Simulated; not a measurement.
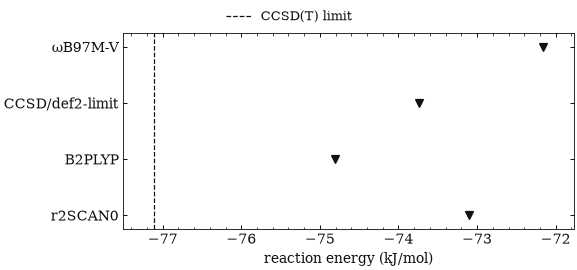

Electronic reaction energy of C₃H₇F (CCCF) + HO ([OH]) [doublet] → C₃H₆F (C[CH]CF) [doublet] + H₂O (O) (SMILES in brackets) at several levels (functionals in def2-TZVPP unless a basis is named), isolated molecules at PBE0-D4 triple-zeta geometries, minima by their frequencies, no zero-point or thermal terms. The line is frozen-core CCSD(T) at the basis limit (MP2 extrapolated from triple and quadruple zeta, plus CCSD(T) less MP2 in a smaller set). B2PLYP holds a correlation term that converges slowly with the basis, so part of the distance to the limit is basis error. No dispersion term is added to B2PLYP and r2SCAN0. The limit lies 9.8 kJ/mol from CCSD(T)/def2-TZVPP, so the line itself is uncertain by a part of that.

> Which level comes closest to the line (CCSD(T) limit), and which misses most?

Closest B2PLYP (−74.8 kJ/mol), against −77.1 kJ/mol; farthest ωB97M-V (−72.2 kJ/mol).

> What do zero-point energy and temperature add?

Zero-point change −6.1 kJ/mol; at 298.15 K and 1 bar the CCSD(T) limit plus thermal terms gives an enthalpy of reaction of −80.1 and a free energy of −89.2 kJ/mol (harmonic PBE0-D4 modes, ideal gas).

Caveats: one conformer of each flexible molecule.
